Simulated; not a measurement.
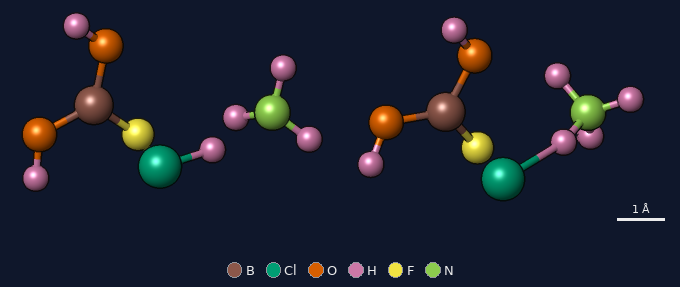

Two geometries of BNH$_{6}$O$_{2}$ClF, drawn at one scale. One is the start of a relaxation, the other its converged end. Style: ball-and-stick. Shown at a tilt.

All numbers below come from RKS B3LYP/6-31G. (no spin polarisation; force threshold 0.03 eV/Å; at most 50 steps)

Q: Which geometry has the lower energy?

A: The right one is the relaxed one. The run was meant to prepare an end point of a later path (reaction) calculation, from a guessed geometry; whether the relaxed structure still is that end point isn't judged here. Over 22 accepted moves (25 points after the start) the energy falls by 0.927 eV. The largest force component goes from 0.44 to 0.023 eV/Å. The line search rejected the trial steps at points 11, 14, 19 of the run, counted from 0. The largest move after the best rigid fit is that of an H atom, 1.44 Å. By element the largest moves are H 1.44 Å, O 0.66 Å, N 0.57 Å, Cl 0.43 Å, F 0.31 Å, B 0.30 Å. Among the contacts that change: H–N 2.301 → 1.114 Å, Cl–H 1.338 → 1.854 Å, B–Cl 3.164 → 2.879 Å, B–O 1.364 → 1.396 Å. New bonds form: H–N (2.30 → 1.11 Å). Bond angles that change, for instance: H–N–H 113.5° → 109.1°, O–B–F 120.1° → 123.7°, O–B–F 116.7° → 113.4°.

The B3LYP/6-31G relaxation behind this (12 atoms in its input) took 2.3 min on one thread of Arm Neoverse V1. The command was `dft run input.yaml --threads 1 --pin off --max-ram 2048MiB --backend cpu --events-out ev --progress --plain --runs-dir out`. The host was shared with other jobs. The program was a development build.
